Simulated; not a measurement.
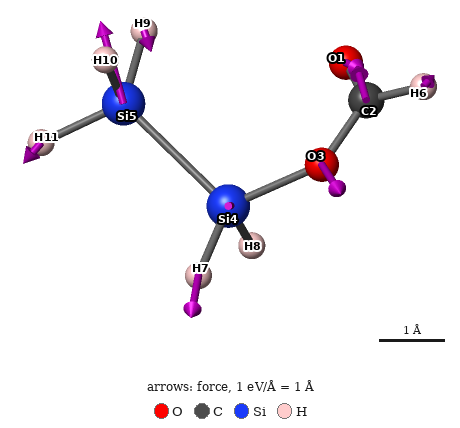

Starting geometry of CH6O2Si2 (coarse preliminary run) with the computed forces as purple arrows. The picture is a ball-and-stick view, seen face on.

The start comes from a force field.

Computed with an electronic-structure code, RKS PBE-D4/def2-SVP. (force threshold 0.03 eV/Å; at most 200 steps)

> What follows when this structure is relaxed?

It isn't relaxed: the largest force vector, on Si4, is 1.70 eV/Å. The final displacements have little in common with the starting forces (cosine between the two patterns 0.10). The largest move after the best rigid fit is that of H10, 0.65 Å. By element the largest moves are H 0.65 Å, O 0.51 Å, C 0.24 Å, Si 0.18 Å. Near-neighbour distances that change, for instance: Si4–Si5 2.287 → 2.353 Å, O3–Si4 1.699 → 1.759 Å, Si4–H7 1.445 → 1.500 Å, Si5–H11 1.485 → 1.509 Å. Among the angles between lasting bonds that change: C2–O3–Si4 125.5° → 116.3°, O3–Si4–H7 110.3° → 101.4°, H9–Si5–H10 105.1° → 110.7°. Among other motions, groups turn about Si4–Si5 by about 25°. The energy falls by 0.227 eV in 11 accepted moves (12 points after the start). Largest force component: 1.2 eV/Å at the start, 0.0088 eV/Å at the end. The line search rejected the trial step at point 2 of the run, counted from 0. The run took 11 s on 4 threads of Intel Xeon Platinum 8488C (shared host).
